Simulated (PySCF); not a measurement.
**NaI (Sodium Iodide): B2PLYP/def2-TZVP (core potential)**

What is the vertical singlet–triplet gap of NaI (Sodium Iodide) at B2PLYP/def2-TZVP (core potential)? Input form: a Python script.

The results are computed with PySCF 2.14.0.

5 further runs of the same task are left out: 5 set aside as unsound or not needed.

**1. Starting point**

The species is NaI (2 atoms), meant as a singlet with charge 0. As SMILES, `[Na][I]`. The shape comes from GFN2-xTB, which is rough for such elements, and wasn't checked as a minimum.

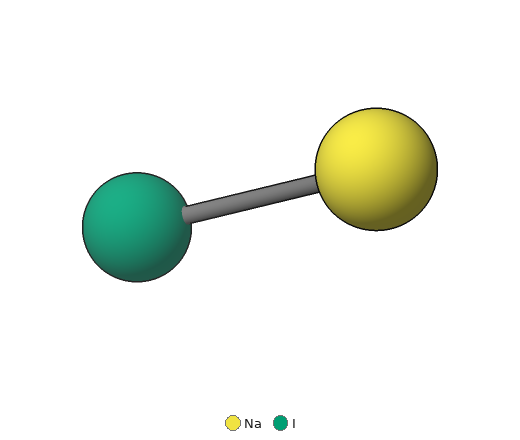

The structure, seen from a chosen angle (sodium yellow, iodine teal).

**2. A single-point energy at B2PLYP/def2-TZVP (core potential)**

Input file input.py:

```python
# Sodium Iodide
from pyscf import gto, dft, mp

system = gto.M(
    atom='''
Na   0.000000   0.000000   0.000000
I    0.000000   0.000000   2.803120
''',
    ecp={'I': 'def2-svp'},
    verbose=4,
    basis='def2-tzvp',
    max_memory=1860,
)

myscf = dft.RKS(system)
myscf.xc = '0.53*HF + 0.47*B88, 0.73*LYP'
myscf.conv_tol = 1e-10
myscf.grids.level = 5
myscf.kernel()
if not myscf.converged:
    myscf = myscf.newton().run(myscf.mo_coeff, myscf.mo_occ)

pt = mp.MP2(myscf, frozen=5).run()
etot = myscf.e_tot + 0.27 * pt.e_corr
print('PT2 part  %.8f' % (0.27 * pt.e_corr))
print(f'total energy: {etot:.8f} hartree')
```

On the command line:

```
$ OMP_NUM_THREADS=1 python input.py
```

What it wrote:

```text
PySCF version 2.14.0

[INPUT] num. atoms = 2
[INPUT] num. electrons = 36
[INPUT] charge = 0
[INPUT] spin (= nelec alpha-beta = 2S) = 0
[INPUT] symmetry False subgroup None
[INPUT] Mole.unit = angstrom
[INPUT] Symbol           X                Y                Z      unit          X                Y                Z       unit  Magmom
[INPUT]  1 Na     0.000000000000   0.000000000000   0.000000000000 AA    0.000000000000   0.000000000000   0.000000000000 Bohr   0.0
[INPUT]  2 I      0.000000000000   0.000000000000   2.803120000000 AA    0.000000000000   0.000000000000   5.297129094291 Bohr   0.0

nuclear repulsion = 51.9149137400468
number of shells = 28
number of NR pGTOs = 148
number of NR cGTOs = 82
basis = def2-tzvp
ecp = {'I': 'def2-svp'}

[... 59 lines left out ...]
converged SCF energy = -459.63511118389
[... 1 line left out ...]
******** <class 'pyscf.mp.mp2.RMP2'> ********
nocc = 13, nmo = 77
frozen orbitals 5
E(RMP2) = -460.394000250118  E_corr = -0.758889066227713
E(SCS-RMP2) = -460.318498214126  E_corr = -0.683387030235849
E_corr(same-spin) = -0.262245979889315
E_corr(oppo-spin) = -0.496643086338398
PT2 part  -0.20490005
total energy: -459.84001123 hartree
```

Run time: 6.9 s. Hardware: 1 thread of Arm Neoverse V2, shared host; peak memory 0.38 GiB.

**3. The triplet, same level**

Input file calc.py:

```python
from pyscf import gto, dft, mp

mol = gto.Mole()
mol.atom = [
    ('Na', (0.000000, 0.000000, 0.000000)),
    ('I', (0.000000, 0.000000, 2.803120)),
]
mol.verbose = 4
mol.basis = 'def2-tzvp'
mol.max_memory = 1860
mol.ecp = {'I': 'def2-svp'}
mol.spin = 2
mol.build()

mf = dft.UKS(mol)
mf.xc = '0.53*HF + 0.47*B88, 0.73*LYP'
mf.grids.level = 5
mf.conv_tol = 1e-10
mf.kernel()
if not mf.converged:
    mf = mf.newton().run(mf.mo_coeff, mf.mo_occ)

pt = mp.MP2(mf, frozen=5).run()
etot = mf.e_tot + 0.27 * pt.e_corr
print('PT2 part  %.8f' % (0.27 * pt.e_corr))
print('E(%s) = %.9f' % ('B2PLYP', etot))
```

On the command line:

```
$ OMP_NUM_THREADS=1 python calc.py
```

What it wrote:

```text
PySCF version 2.14.0

[INPUT] num. atoms = 2
[INPUT] num. electrons = 36
[INPUT] charge = 0
[INPUT] spin (= nelec alpha-beta = 2S) = 2
[INPUT] symmetry False subgroup None
[INPUT] Mole.unit = angstrom
[INPUT] Symbol           X                Y                Z      unit          X                Y                Z       unit  Magmom
[INPUT]  1 Na     0.000000000000   0.000000000000   0.000000000000 AA    0.000000000000   0.000000000000   0.000000000000 Bohr   0.0
[INPUT]  2 I      0.000000000000   0.000000000000   2.803120000000 AA    0.000000000000   0.000000000000   5.297129094291 Bohr   0.0

nuclear repulsion = 51.9149137400468
number of shells = 28
number of NR pGTOs = 148
number of NR cGTOs = 82
basis = def2-tzvp
ecp = {'I': 'def2-svp'}

[... 37 lines left out ...]
[... the frontier-level lines of each cycle are left out ...]
[... 15 lines left out ...]
[... 11 lines left out ...]
[... 11 lines left out ...]
[... 11 lines left out ...]
[... 5 lines left out ...]

cycle= 11 E= -459.51216908452  delta_E= -8.68e-10  |g|= 5.35e-06  |ddm|= 0.000146


cycle= 12 E= -459.512169084555  delta_E= -3.44e-11  |g|= 9.8e-07  |ddm|= 2.46e-05


Extra cycle  E= -459.512169084557  delta_E= -2.16e-12  |g|= 6.16e-07  |ddm|= 6.17e-06
converged SCF energy = -459.512169084557  <S^2> = 2.0044663  2S+1 = 3.002976

******** <class 'pyscf.mp.ump2.UMP2'> ********
nocc = (np.int64(14), np.int64(12)), nmo = (77, 77)
frozen orbitals 5
E(UMP2) = -460.23898836948  E_corr = -0.72681928492261
E(SCS-UMP2) = -460.16582109215  E_corr = -0.653652007592808
E_corr(same-spin) = -0.25215130882422
E_corr(oppo-spin) = -0.47466797609839
PT2 part  -0.19624121
E(B2PLYP) = -459.708410291
```

Run time: 12 s. Hardware: 1 thread of Arm Neoverse V2, shared host; peak memory 0.39 GiB.

**4. Summary of results**

Level: B2PLYP/def2-TZVP (core potential), 5 core orbitals frozen.

| quantity | value |
| --- | --- |
| singlet: total energy | -459.84001 Eh |
| singlet: dipole moment (SCF part) | 9.49 D |
| singlet: HOMO energy (SCF part's orbitals) | -6.67 eV |
| singlet: LUMO energy (SCF part's orbitals) | -1.46 eV |
| singlet: HOMO–LUMO gap (SCF part's orbitals) | 5.21 eV |
| triplet: total energy | -459.70841 Eh |
| triplet: dipole moment (SCF part) | 3.43 D |
| triplet: HOMO energy (SCF part's orbitals) (highest over α and β) | -3.44 eV |
| triplet: ⟨S²⟩ | 2.004 |
| vertical energy of the triplet above the singlet | 3.581 eV |

At this shape the triplet lies 3.58 eV (83 kcal/mol) above the singlet.
